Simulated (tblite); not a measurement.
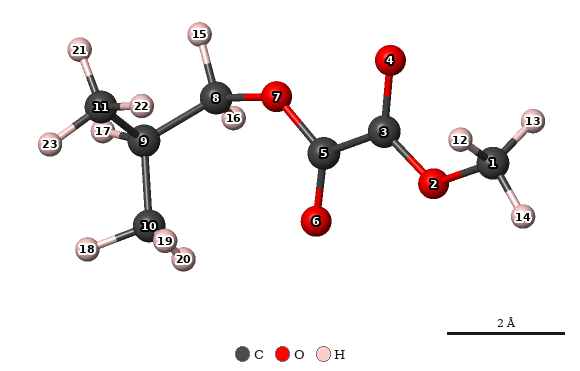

This is the input geometry for a relaxation of C7H12O4. A ball-and-stick model, seen at a tilt.

The calculation used tblite 0.8.0, GFN2-xTB geometry optimisation, gas phase.

```xyz
23

C     4.5214    0.1359    1.0302
O     3.1653   -0.3631    1.0036
C     2.2986   -0.1013    0.0049
O     2.7105    0.6445   -0.9576
C     0.9167   -0.6172   -0.0082
O     0.4871   -1.3336    0.9013
O     0.1127   -0.2995   -1.0604
C    -1.1864   -0.6036   -1.3573
C    -2.2902   -0.1235   -0.5031
C    -2.3149   -0.5508    0.9160
C    -2.3951    1.4104   -0.4967
H     4.4157    1.2406    1.0461
H     5.0730   -0.2148    0.1664
H     5.0045   -0.1600    1.9806
H    -1.3731   -0.2060   -2.4142
H    -1.3745   -1.7118   -1.4818
H    -3.2582   -0.4825   -0.9839
H    -3.3819   -0.3697    1.2794
H    -1.6835    0.0876    1.5651
H    -2.1544   -1.6356    1.1020
H    -2.7137    1.7104   -1.4977
H    -1.4059    1.8455   -0.1825
H    -3.1784    1.7253    0.2309
```

Question: What does the optimiser find from here?

Answer: O6 moves most after the best rigid fit: 1.20 Å. By element the largest moves are O 1.20 Å, H 0.75 Å, C 0.43 Å. Near-neighbour distances that change, for instance: C3–O4 1.285 → 1.201 Å, C3–C5 1.475 → 1.543 Å, O7–C8 1.367 → 1.430 Å, C8–C9 1.476 → 1.534 Å. Bond angles that change, for instance: C5–O7–C8 132.6° → 118.2°, O2–C3–C5 122.8° → 110.3°, O7–C8–C9 120.8° → 111.0°. Among other motions, groups turn about O7–C8 by about 45°, C3–C5 by about 20°. Over 139 geometry steps the energy falls by 1.477 eV. The run took 1.2 s on 1 thread of Arm Neoverse V1 (shared host).

The structure at the end:

```xyz
23

C     4.1595    0.1000    1.1726
O     2.9313   -0.5409    0.8455
C     2.2249   -0.0010   -0.1347
O     2.5248    0.9863   -0.7500
C     0.9427   -0.8220   -0.3847
O     0.8173   -1.9728   -0.0619
O     0.0536   -0.0759   -1.0097
C    -1.2209   -0.6511   -1.3084
C    -2.3113   -0.0731   -0.3973
C    -2.0222   -0.4016    1.0656
C    -2.4330    1.4339   -0.6088
H     4.0124    1.1788    1.2555
H     4.9027   -0.0970    0.3978
H     4.4797   -0.3221    2.1213
H    -1.4250   -0.4011   -2.3526
H    -1.1546   -1.7374   -1.1904
H    -3.2505   -0.5561   -0.6881
H    -2.8426   -0.0663    1.6953
H    -1.1131    0.0966    1.3970
H    -1.8961   -1.4734    1.2014
H    -2.7143    1.6565   -1.6354
H    -1.4822    1.9181   -0.4008
H    -3.1879    1.8487    0.0542
```

The end point in the same view:

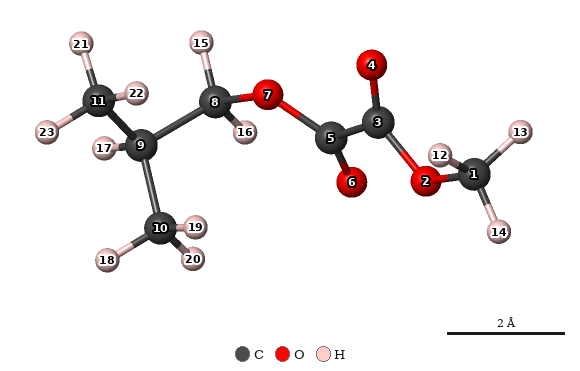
